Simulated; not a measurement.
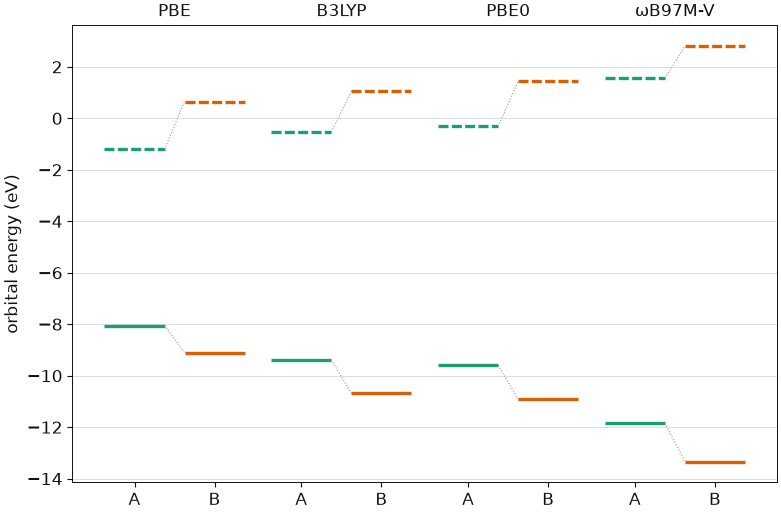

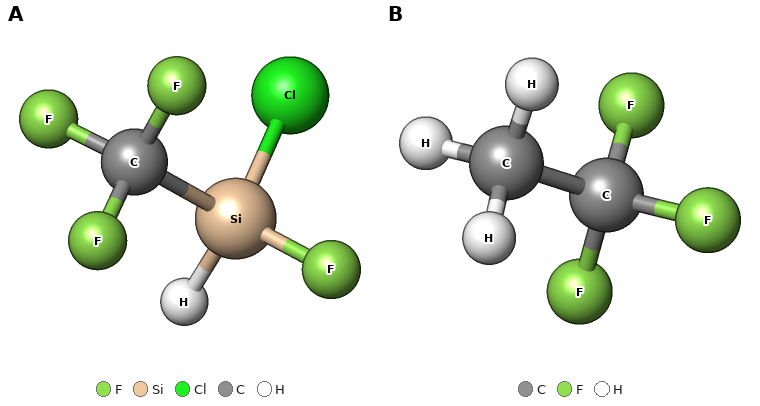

One change: A, CHClF₄Si (SMILES F[Si@H](Cl)C(F)(F)F), becomes B, C₂H₃F₃ (SMILES CC(F)(F)F). SiHClF (bound through Si) on C is replaced by CH₃. HOMO (solid) and LUMO (dashed) computed in def2-TZVPP at PBE0-D4/def2-TZVP geometries, both minima by their frequencies, gas phase. Empty levels above zero depend strongly on the basis.

Question: What does the change do to HOMO and LUMO?

Answer: PBE: the HOMO falls by 1.05 eV, the LUMO rises by 1.86 eV, and the separation goes from 6.84 to 9.75 eV. B3LYP: the HOMO falls by 1.30 eV, the LUMO rises by 1.58 eV, and the separation goes from 8.85 to 11.73 eV. PBE0: the HOMO falls by 1.32 eV, the LUMO rises by 1.75 eV, and the separation goes from 9.29 to 12.35 eV. ωB97M-V: the HOMO falls by 1.49 eV, the LUMO rises by 1.25 eV, and the separation goes from 13.41 to 16.15 eV.

Question: Do the functionals agree on the effect?

Answer: They agree on the direction for both levels; the HOMO shift lies between −1.49 and −1.05 eV and the LUMO shift between 1.25 and 1.86 eV, while the separations themselves differ by up to 6.6 eV between functionals.
